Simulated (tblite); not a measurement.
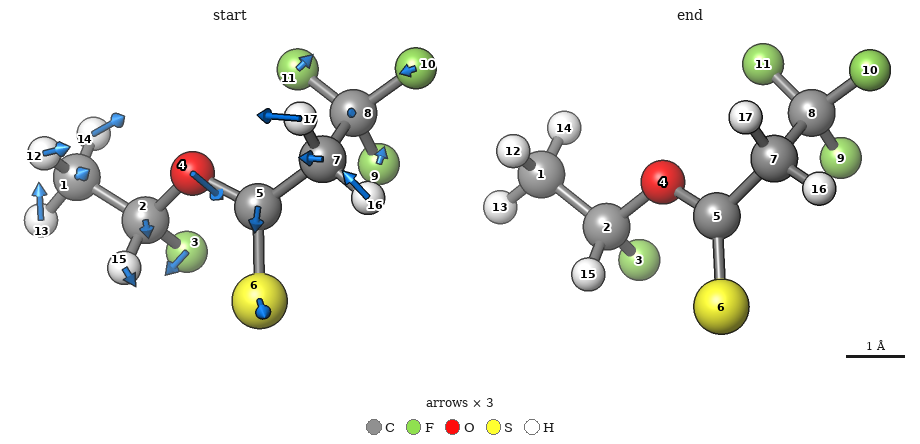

The structure of C5H6F4OS before (left) and after (right) a relaxation, at one scale. The blue arrows give the displacements, 3 times their true length.

Style: ball-and-stick. Shown at a tilt.

Computed with GFN2-xTB geometry optimisation, gas phase in tblite 0.8.0. 

**Summarise the run.**

O4 moves most after the best rigid fit: 0.34 Å. By element the largest moves are O 0.34 Å, H 0.32 Å, S 0.24 Å, F 0.21 Å, C 0.17 Å. Near-neighbour distances that change, for instance: O4–C5 1.400 → 1.335 Å, C8–F9 1.399 → 1.335 Å, C8–F10 1.395 → 1.342 Å, C8–F11 1.377 → 1.337 Å. Among the angles between lasting bonds that change: O4–C5–C7 121.6° → 111.6°, O4–C5–S6 116.7° → 126.1°, F10–C8–F11 111.8° → 106.4°. After 46 geometry steps the energy has fallen by 66.2 kJ/mol.

The GFN2-xTB geometry optimisation behind this (17 atoms in its input) took 0.51 s (wall time) on 2 threads of Intel Xeon Platinum 8488C, with a peak memory of 0.18 GiB. The host was shared, so the time is rough.
